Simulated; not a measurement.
```yaml
crystal:
  periodic: [false, false, false]
  atoms:
    - {symbol: Zr, position_ang: [-0.811674, -0.731711, -0.479436]}
    - {symbol: N, position_ang: [0.595373, -1.872806, -1.148673]}
    - {symbol: C, position_ang: [1.236469, -3.011231, -1.734487]}
    - {symbol: C, position_ang: [1.321574, -0.696897, -0.700478]}
    - {symbol: Cl, position_ang: [-2.085534, 0.317841, -2.187817]}
    - {symbol: Cl, position_ang: [-1.661681, -1.400778, 1.635465]}
    - {symbol: H, position_ang: [1.777934, -2.731356, -2.645922]}
    - {symbol: H, position_ang: [0.495657, -3.770039, -1.994784]}
    - {symbol: H, position_ang: [1.957021, -3.457636, -1.038966]}
    - {symbol: H, position_ang: [1.803899, -0.119839, -1.496898]}
    - {symbol: H, position_ang: [1.987111, -0.861795, 0.153769]}
basis:
  gaussian: {orbitals: def2-TZVPP}
hamiltonian: {xc: {name: B2PLYP}}
```

What structure does this define?

Formula C2H5Cl2NZr. The point group is Cs. Coordination, clear cases only: 1 C tetrahedral.

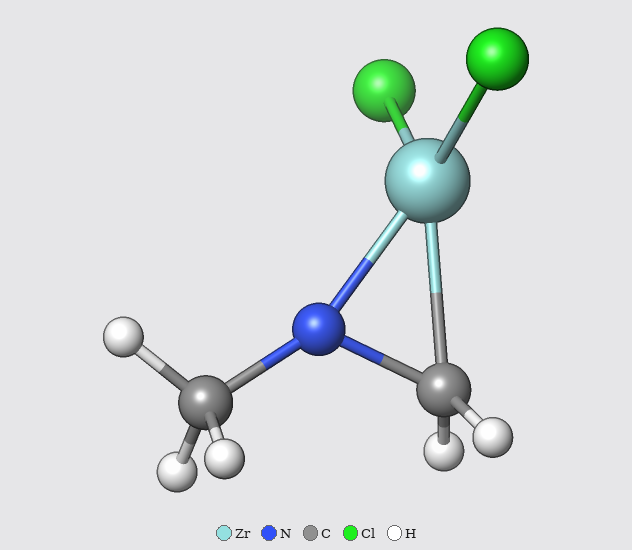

Figure made from data computed with an electronic-structure code.

Timing: the run behind this (11 atoms in its input) took 26 s on one NVIDIA H100 GPU, with 6 threads (processor not recorded). The GPU was shared with other jobs. The program was a development build.
